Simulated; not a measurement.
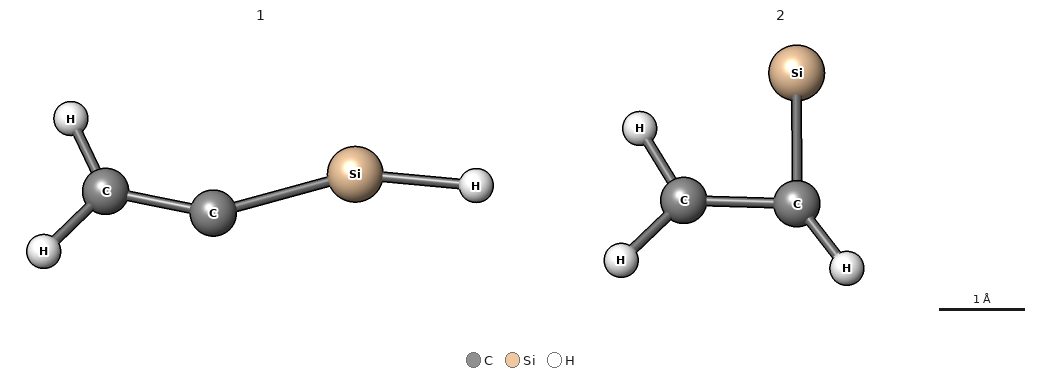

Two geometries of C$_{2}$H$_{3}$Si (charge +1), drawn at one scale. One is the start of a relaxation, the other its converged end. A ball-and-stick model, seen at a tilt.

Level of theory: RKS PBE0-D4/def2-TZVP. Set-up: force threshold 0.005 eV/Å; at most 200 steps.

> Which geometry has the lower energy?

Structure 2 is the relaxed one. After 33 accepted moves (37 points after the start) the energy has fallen by 2.297 eV. The largest force component goes from 2 to 0.00018 eV/Å. The line search rejected the trial steps at points 5, 9, 13, 30 of the run. The largest move after the best rigid fit is that of an H atom, 2.07 Å. By element the largest moves are H 2.07 Å, Si 1.69 Å, C 0.76 Å. Among the contacts that change: C–H 3.127 → 1.080 Å, H–Si 3.473 → 1.988 Å, H–Si 1.448 → 2.759 Å, C–Si 2.959 → 2.168 Å. New bonds form: C–H (3.13 → 1.08 Å). Bonds break: H–Si (1.45 → 2.76 Å). Among the angles between lasting bonds that change: C–C–Si 149.6° → 86.4°, C–C–H 118.0° → 129.2°, C–C–H 126.8° → 121.1°.

The PBE0-D4/def2-TZVP relaxation behind this (6 atoms in its input) needed 59 s (wall time) on 2 threads of Arm Neoverse V1. The command was `dft run in.yaml --threads 2 --pin off --events-out ev --progress --plain --max-ram 4352MiB`. The host was shared, and the program was a development build.
